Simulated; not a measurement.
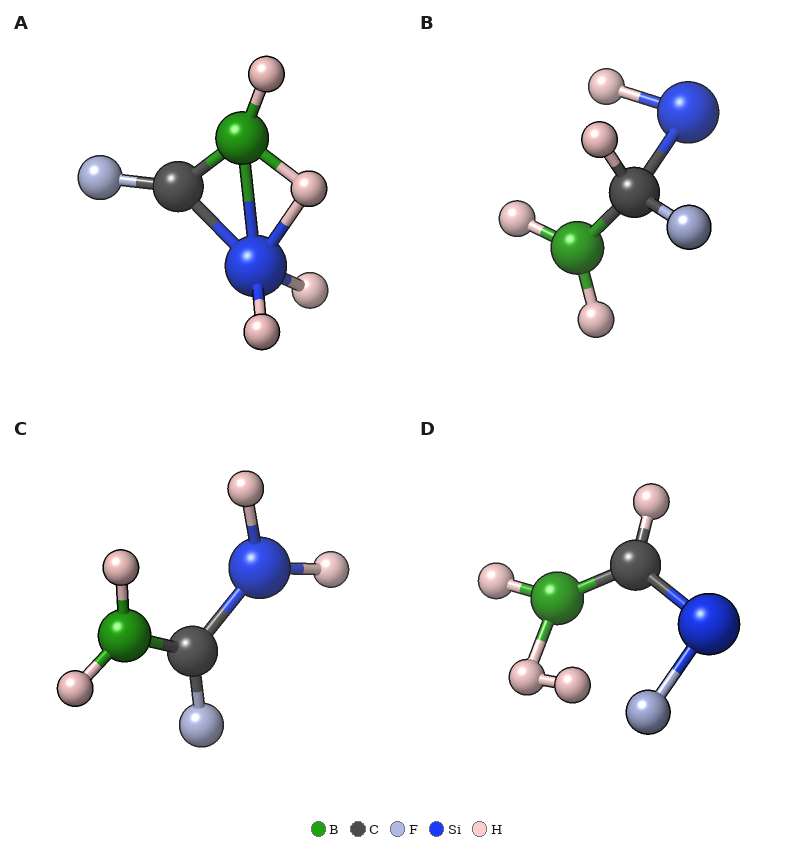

4 stationary structures of one formula. Geometries: PBE-D4/def2-SVP. Electronic energies: PBE-D4/def2-SVP, without zero-point energy. No frequency run is at hand to confirm each as a minimum. Each is one conformer, not always the lowest.

Question: Which structure is the most stable?

Answer: D is lowest (Cs); C lies 11.3 kcal/mol above it (Cs), A lies 13.8 kcal/mol above it (Cs), B lies 23.5 kcal/mol above it (C1).

Timing: 4 timed runs behind this (inputs of 8 atoms) took 14 to 43 s of wall time each, on 2 threads of Arm Neoverse V2. The hosts were shared with other jobs. The program was a development build.
